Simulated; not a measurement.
# Counting the atoms in a cell of WC

WC in the cubic space group F4̄3m, with a = 4.661 Å. Cell and atoms were relaxed with PBEsol.

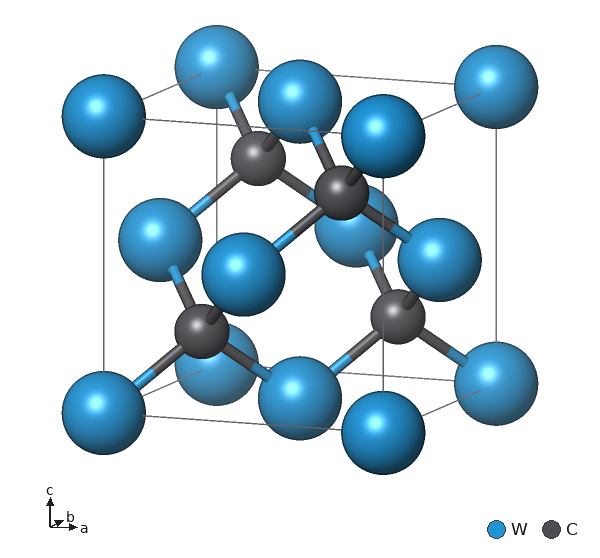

The picture shows more atoms than one cell owns: a corner is shared by eight cells, an edge by four and a face by two. That gives:

```
element        place  drawn  share of each  atoms
      W  at a corner      8            1/8      1
      W    on a face      6            1/2      3
      C       inside      4              1      4
```

So the cell holds 4 W and 4 C, which is four formula units of WC.

Its volume is 101.24 Å³ and the atoms in it weigh 783.40 u, so the density is 783.40 × 1.6605 / 101.24 = 12.85 g/cm³.

This arrangement was built for the calculation; it isn't taken from a measured crystal.

Run time: 9.8 s on 2 threads of Arm Neoverse V2, shared host (cell relaxation, PBEsol, WC, 2 atoms, k-mesh 16×16×16, cutoff 420 eV).
